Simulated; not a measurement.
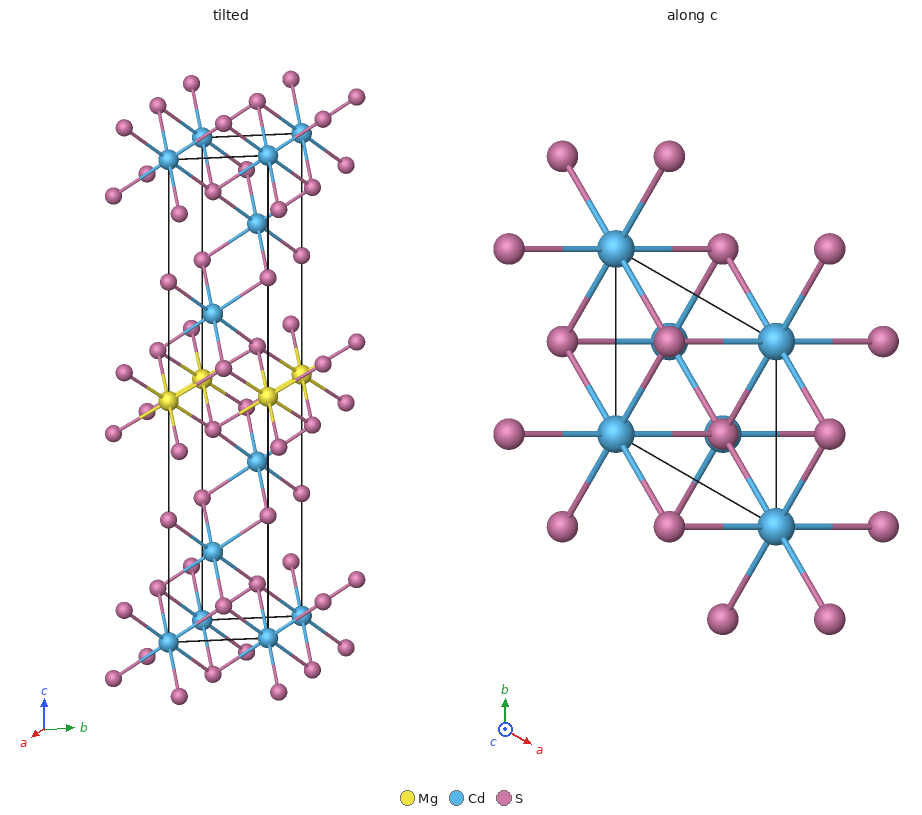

We look at a ball-and-stick model of the crystal slightly off an axis and along the c axis. Lines trace the edges of the conventional unit cell. A few atoms beyond the faces are included.

MgCd₅S₆, space group P-3m1 (No. 164), a = 3.856 Å, b = 3.856 Å, c = 18.907 Å, α = 90.00°, β = 90.00°, γ = 120.00°. Starting structure: a structure type filled with these elements by a generator (whether the compound takes this form wasn't checked). Earlier steps of the study, as a rule a relaxation of our own, may have changed the cell and positions, so they can lie some per cent off the listed ones. The program was used for an electronic-structure calculation on it.

This one geometry was computed with an electronic-structure code (DFT, plane waves, PAW) at three levels of theory: PBE, LDA and r2SCAN.

Which level gives the highest pressure at this volume, and what does that say about its equilibrium volume?

Answer. Highest: PBE (0.0 GPa), which points to the largest equilibrium volume. Lowest, with the smallest volume: LDA (-6.2 GPa). Levels within 0.5 GPa of each other can't be told apart.

How does the band gap change with the level of theory?

Answer. LDA: a gap of 0.22 eV, indirect; PBE: a gap of 0.49 eV, indirect; r2SCAN: a gap of 0.99 eV, indirect.

Collect the results in a table.

Answer.
| level | cutoff (eV) | k-mesh of the run's cell | gap (eV) | pressure (GPa) |
| --- | --- | --- | --- | --- |
| PBE | 420 | 12×12×2 | 0.49 | 0.0 |
| LDA | 420 | 12×12×2 | 0.22 | -6.2 |
| r2SCAN | 500 | 12×12×2 | 0.99 | -1.7 |

Gaps are taken on the k-mesh, the band path or extra points of each run.

Wall times with 12 atoms in the input: LDA single point, 4.4 min; PBE single point, 4.5 min; r2SCAN single point, 7.3 min. They ran on one thread of Intel Xeon Platinum 8259CL (Skylake/Cascade Lake). Launch command: `dft run input.yaml --threads 1 --pin off --max-ram 2560MiB --backend cpu --events-out ev --progress --plain --runs-dir out`. The times give a sense of scale, and aren't a controlled comparison. The hosts were shared with other jobs. The program was a development build.
